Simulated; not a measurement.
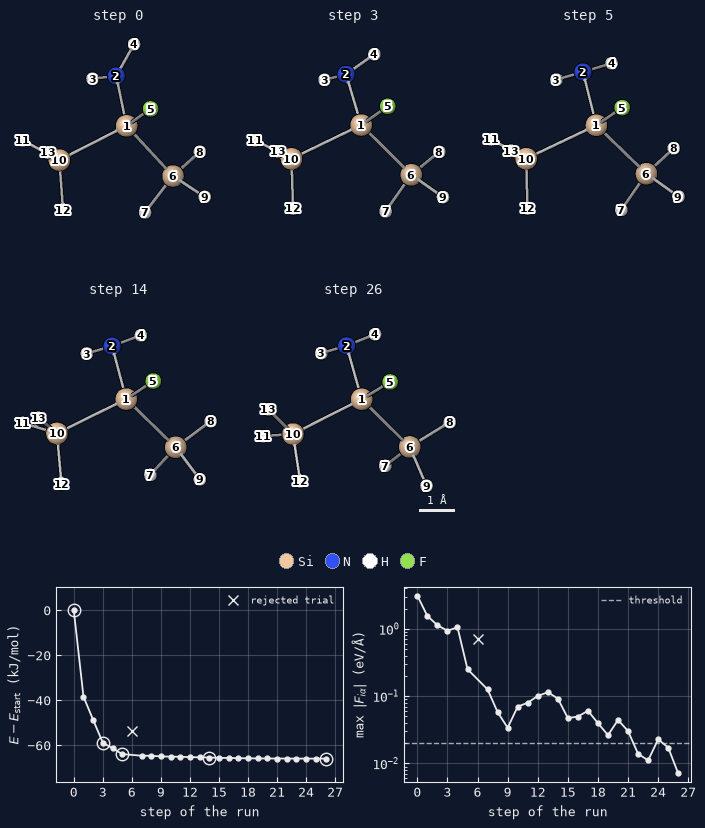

Frames of a relaxation of Si$_{3}$NH$_{8}$F, marked on the history of the run. Style: ball-and-stick. Shown at a tilt.

The run prepares the start of a later molecular dynamics calculation, from a guessed geometry.

Theory: RKS r2SCAN/STO-3G.

Input
```yaml
crystal:
  periodic: [false, false, false]
  atoms:
    - { symbol: Si, position_ang: [0.0, 0.0, 0.0] }
    - { symbol: "N", position_ang: [0.0, 0.0, 1.82] }
    - { symbol: H, position_ang: [-0.877, -0.2713, 2.35] }
    - { symbol: H, position_ang: [0.877, 0.2713, 2.35] }
    - { symbol: F, position_ang: [1.4994, 0.0, -0.5295] }
    - { symbol: Si, position_ang: [-1.0456, 1.8115, -0.7393] }
    - { symbol: H, position_ang: [-2.4302, 1.478, -1.0607] }
    - { symbol: H, position_ang: [-1.0215, 2.8436, 0.2931] }
    - { symbol: H, position_ang: [-0.3743, 2.3069, -1.9374] }
    - { symbol: Si, position_ang: [-1.0456, -1.8115, -0.7393] }
    - { symbol: H, position_ang: [-1.7029, -2.4846, 0.3772] }
    - { symbol: H, position_ang: [-2.0454, -1.4265, -1.7311] }
    - { symbol: H, position_ang: [-0.0777, -2.7173, -1.3511] }
basis:
  gaussian: { orbitals: STO-3G }
hamiltonian:
  xc: r2scan
relax:
  f_tol: 0.02
  max_steps: 40
output:
  orbitals: {}
```

Command:
```bash
dft run input.yaml --threads 1 --pin off --max-ram 2048MiB --backend cpu --events-out ev --progress --plain --runs-dir out
```

Q: What happens along the run?

A: After 25 accepted moves (26 points after the start) the energy has fallen by 65.8 kJ/mol. The largest force component goes from 3.1 to 0.0071 eV/Å. The line search rejected the trial step at point 6 of the run, counted from 0. The atom that moves furthest after the best rigid fit is H7 (0.89 Å). By element the largest moves are H 0.89 Å, N 0.34 Å, Si 0.17 Å, F 0.14 Å. Near-neighbour distances that change, for instance: Si1–Si6 2.218 → 2.289 Å, Si1–F5 1.590 → 1.651 Å, Si1–Si10 2.218 → 2.277 Å, Si1–N2 1.820 → 1.799 Å. Among the angles between lasting bonds that change: H3–N2–H4 120.0° → 102.4°, Si1–N2–H3 120.0° → 108.3°, Si1–N2–H4 120.0° → 109.5°. Among other motions, groups turn about Si1–Si10 by about 35°, Si1–Si6 by about 30°. The run took 2.4 min on 1 thread of Arm Neoverse V1 (shared host), peak memory 0.15 GiB. From step 0 to 3: H4 moves most (0.42 Å), energy −58.8 kJ/mol. From step 3 to 5: H4 moves most (0.37 Å), energy −5.03 kJ/mol. From step 5 to 14: H7 moves most (0.40 Å), energy −1.54 kJ/mol. From step 14 to 26: H12 moves most (0.45 Å), energy −0.47 kJ/mol.

```
step  E − E(0), kJ/mol  largest force component, eV/Å      note
   0              0.00                         3.1249          
   1            -38.29                         1.5547          
   2            -48.65                         1.1364          
   3            -58.80                         0.9392          
   4            -61.22                         1.0577          
   5            -63.83                         0.2516          
   6            -53.77                         0.6985  rejected
   7            -64.56                         0.1261          
   8            -64.57                         0.0579          
   9            -64.88                         0.0340          
  10            -64.95                         0.0700          
  11            -65.04                         0.0800          
  12            -65.18                         0.1008          
  13            -65.25                         0.1146          
  14            -65.37                         0.0922          
  15            -65.49                         0.0473          
  16            -65.59                         0.0498          
  17            -65.65                         0.0607          
  18            -65.70                         0.0397          
  19            -65.75                         0.0263          
  20            -65.78                         0.0444          
  21            -65.80                         0.0303          
  22            -65.81                         0.0139          
  23            -65.83                         0.0111          
  24            -65.83                         0.0228          
  25            -65.84                         0.0172          
  26            -65.84                         0.0071
```

Limits of the set-up: STO-3G is a minimal basis, so the numbers are rough.
